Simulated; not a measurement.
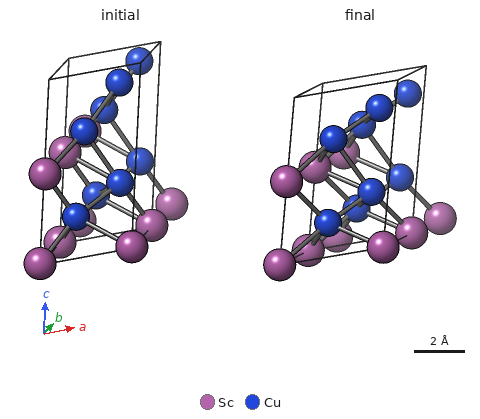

The structure of crystalline ScCu₂ (a generated structure, set up in P1) (coarse preliminary run) before (left) and after (right) a relaxation, at one scale.

A ball-and-stick model of the cell of the calculation, repeated 1 × 2 × 1 with one cell outlined, seen slightly off an axis.

All numbers below come from an electronic-structure code, DFT PBE, scalar-relativistic, plane waves, PAW. Settings: plane-wave cutoff 420 eV; k-point mesh 6 × 6 × 4; occupations gaussian; smearing width 0.2 eV; no spin polarisation; cell and atoms relaxed; force threshold 0.025 eV/Å; at most 60 steps.

What changed between the two?

The run was cut off at its time limit before the relaxation converged, so the last structure is only a point on the way. After 4 geometry steps the energy has fallen by 1.265 eV per cell of the calculation. The largest force component goes from 1.9 to 0.47 eV/Å. The pressure goes from 4.49 to −0.63 GPa. The atom that moves furthest relative to the cell is a Cu atom (0.36 Å roughly along [1 3 −1]). Largest moves by element: Cu 0.36 Å, Sc 0.07 Å. The volume changes by −0.6 %, with a 3.742 → 4.204 Å (+12.4 %), b 3.709 → 3.699 Å (−0.3 %), c 7.439 → 6.756 Å (−9.2 %), α 76.8° → 83.8°, β 76.8° → 75.4°, γ 78.4° → 70.9°. Near-neighbour distances that change, for instance: Cu–Sc 2.331 → 2.738 Å, Cu–Cu 2.931 → 2.561 Å, Cu–Sc 2.534 → 2.820 Å, Cu–Cu 2.662 → 2.414 Å. The space group stays P1 (No. 1).

Cost: the PBE cell relaxation behind this (6 atoms in its input) was stopped at its time limit after 2.3 min of wall time on one thread of Intel Xeon Platinum 8488C (Sapphire Rapids), with a peak memory of 0.64 GiB. Command: `dft run input.yaml --threads 1 --pin off --max-ram 2560MiB --backend cpu --events-out ev --progress --plain --runs-dir out`. The host was shared, and the program was a development build.
